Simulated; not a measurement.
# Calculations on CH5FOSSiTe

**1. Relaxation**

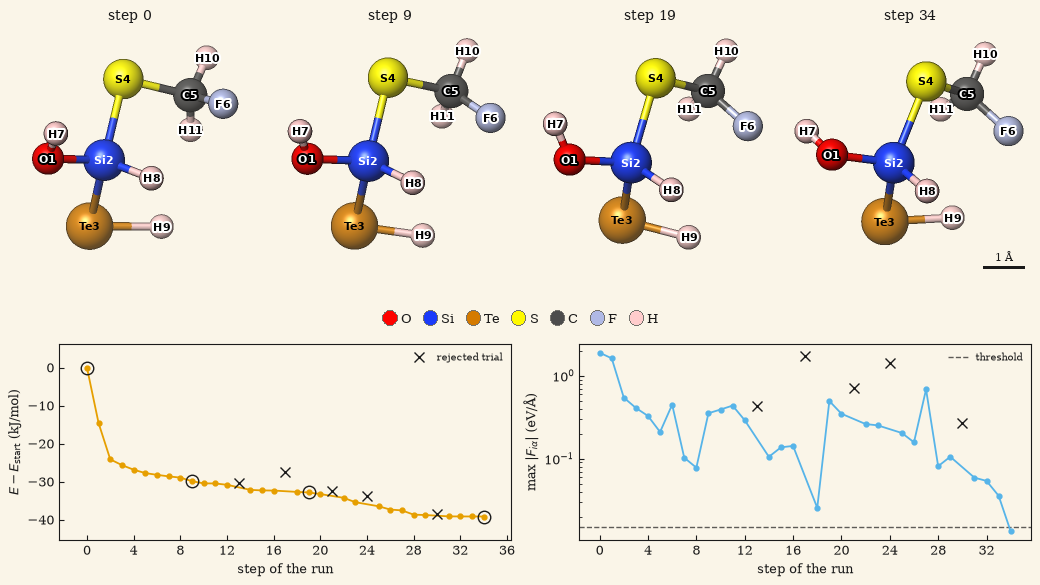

Frames of a relaxation of CH$_{5}$FOSSiTe, marked on the history of the run. Style: ball-and-stick. Shown from a free direction.

The run was meant to prepare an end point of a later path (torsion) calculation, from a guessed geometry; whether the relaxed structure still is that end point isn't judged here.

Computed with RKS B3LYP-D4/def2-SVP. Settings: no spin polarisation; force threshold 0.015 eV/Å; at most 40 steps.

Describe the path.

The energy falls by 39.1 kJ/mol in 29 accepted moves (34 points after the start). Largest force component: 1.9 eV/Å at the start, 0.013 eV/Å at the end. The line search rejected the trial steps at points 13, 17, 21, 24, 30 of the run, counted from 0. The atom that moves furthest after the best rigid fit is H7 (1.28 Å). By element the largest moves are H 1.28 Å, F 1.24 Å, S 1.00 Å, Si 0.49 Å, Te 0.45 Å, O 0.19 Å. Near-neighbour distances that change, for instance: Te3–H9 1.773 → 1.670 Å, S4–C5 1.756 → 1.824 Å, Si2–Te3 2.498 → 2.536 Å, C5–H10 1.135 → 1.101 Å. Bond angles that change, for instance: Si2–O1–H7 106.7° → 117.0°, Si2–S4–C5 96.0° → 101.9°, O1–Si2–S4 111.8° → 107.6°. Among other motions, groups turn about O1–Si2 by about 110°, Si2–S4 by about 50°. From step 0 to 9: F6 moves most (0.57 Å), energy −29.9 kJ/mol. From step 9 to 19: H7 moves most (0.42 Å), energy −2.97 kJ/mol. From step 19 to 34: H7 moves most (0.61 Å), energy −6.32 kJ/mol.

**2. Relaxation**

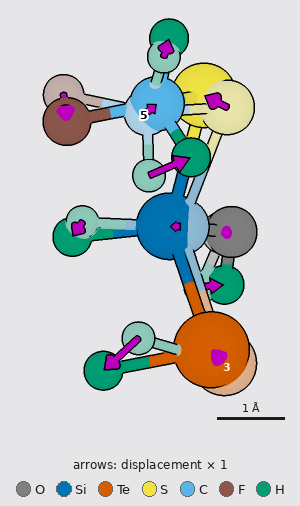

A relaxation of CH5FOSSiTe. The starting structure is drawn faded, the final one solid; purple arrows show the displacements, at their true length. The two geometries are superimposed by the best rigid fit.

The picture is a ball-and-stick view, seen from a free direction.

The run was meant to prepare an end point of a later path (torsion) calculation, from a guessed geometry; whether the relaxed structure still is that end point isn't judged here.

Method: RKS B3LYP-D4/def2-SVP.

Input
```yaml
crystal:
  periodic: [false, false, false]
  atoms:
    - { symbol: O, position_ang: [-2.6355, -0.8958, 0.1002] }
    - { symbol: Si, position_ang: [-1.032, -0.516, -0.2119] }
    - { symbol: Te, position_ang: [0.39777, -2.51274, 0.24691] }
    - { symbol: S, position_ang: [-0.73866, 0.13438, -2.28132] }
    - { symbol: C, position_ang: [0.85727, 0.82279, -2.03429] }
    - { symbol: F, position_ang: [0.77697, 1.94013, -1.24868] }
    - { symbol: H, position_ang: [-2.6801, -1.175, 1.0269] }
    - { symbol: H, position_ang: [-0.61822, 0.59081, 0.6739] }
    - { symbol: H, position_ang: [1.80795, -1.43935, 0.29133] }
    - { symbol: H, position_ang: [1.22862, 1.15747, -3.05285] }
    - { symbol: H, position_ang: [1.52953, 0.10203, -1.62022] }
basis:
  gaussian: { orbitals: def2-SVP }
hamiltonian:
  xc: b3lyp
  dispersion: d4
relax:
  f_tol: 0.015
  max_steps: 40
```

Run as
```bash
dft run input.yaml --threads 2 --pin off --max-ram 3072MiB --backend cpu --events-out ev --progress --plain --runs-dir out
```

Question: What did the optimiser do to the structure, and how much energy did it gain?

Answer: After 14 geometry steps the energy has fallen by 0.411 eV. The largest force component goes from 1.7 to 0.015 eV/Å. H9 moves most after the best rigid fit: 0.89 Å. Largest moves by element: H 0.89 Å, F 0.68 Å, S 0.51 Å, Te 0.43 Å, C 0.21 Å, O 0.20 Å. Some distances before and after: Te3–H9 1.773 → 1.672 Å, S4–C5 1.756 → 1.827 Å, Si2–Te3 2.498 → 2.537 Å, Si2–S4 2.189 → 2.154 Å. Bond angles that change, for instance: O1–Si2–S4 111.8° → 101.5°, Si2–O1–H7 106.7° → 116.8°, S4–Si2–H8 107.9° → 113.2°. Among other motions, groups turn about Si2–Te3 by about 30°, Si2–S4 by about 25°. Cost: 83 s on 2 threads of AMD EPYC 7B13 (Zen 3) (shared host), peak memory 0.38 GiB.

**3. Path**

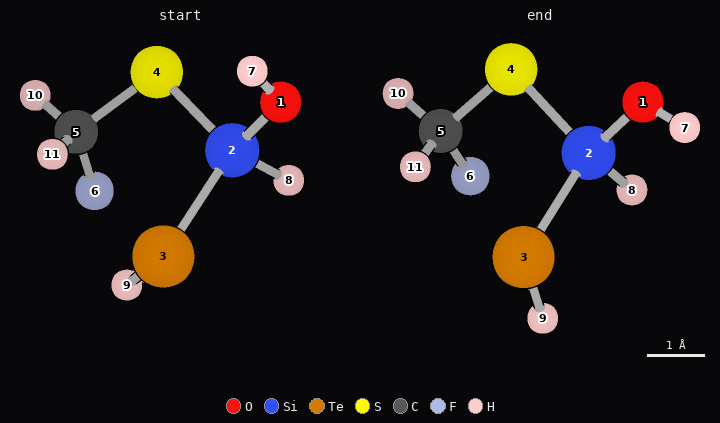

The two relaxed end points of a path for CH$_{5}$FOSSiTe. The picture is a ball-and-stick view, seen at a tilt.

Level of theory: RKS B3LYP-D4/def2-SVP.

Set-up: 5 movable images; climbing image; force threshold 0.03 eV/Å; iteration limit 45.

Start:
```xyz
11

O    -2.5931   -0.9518    0.2637
Si   -0.9535   -0.9416   -0.0082
Te   -0.5124   -0.0184   -2.3290
S    -0.0343    0.2494    1.5627
C     1.3845    0.9933    0.6901
F     2.2556    0.0466    0.2055
H    -3.0199   -0.0961    0.3994
H    -0.5272   -2.3563    0.0775
H     1.1342   -0.2083   -2.1242
H     1.9011    1.6184    1.4348
H     1.0305    1.6076   -0.1518
```

End:
```xyz
11

O    -2.5389   -0.6293    0.4577
Si   -0.9320   -0.5914    0.0379
Te   -0.6247    0.3948   -2.2796
S    -0.1142    0.6674    1.5828
C     1.5268    1.0066    0.8539
F     2.2406   -0.1425    0.6219
H    -3.1155   -1.1907   -0.0756
H    -0.3195   -1.9473    0.0026
H     0.4744   -0.8023   -2.6704
H     2.0588    1.6314    1.5888
H     1.4099    1.5461   -0.0995
```

What barrier does the band find between them, and by what path?

Answer. The highest point, image 2, lies 6.6 kJ/mol above the start and 4.0 kJ/mol above the end; the end is at +2.6 kJ/mol relative to the start. The motion is a rotation about the O1–Si2 bond by about 225°, with a turn of about 50° about Si2–Te3. No bond forms or breaks between the ends. Bond angles that change up to the highest image, for instance: O1–Si2–H8 105.6° → 112.0°, O1–Si2–Te3 108.9° → 104.6°. The band converged in 15 iterations. The largest component of the band force went from 200 to 0.029 eV/Å. The climbing image converged on the top of the path. Its vibrational analysis gives one imaginary mode (116i cm⁻¹), as a transition state must have.

Energies of the converged images:

```csv
image,path (Å),E (kJ/mol)
0,0.00,0.0
1,0.62,2.4
2,1.23,6.6
3,1.78,6.0
4,2.34,3.6
5,2.89,2.7
6,3.44,2.6
```

The geometry at the top of the path:

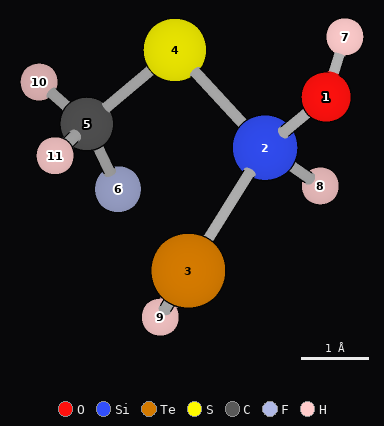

Cost: 6.6 min on 2 threads of AMD EPYC 7B13 (Zen 3) (shared host), peak memory 0.41 GiB.
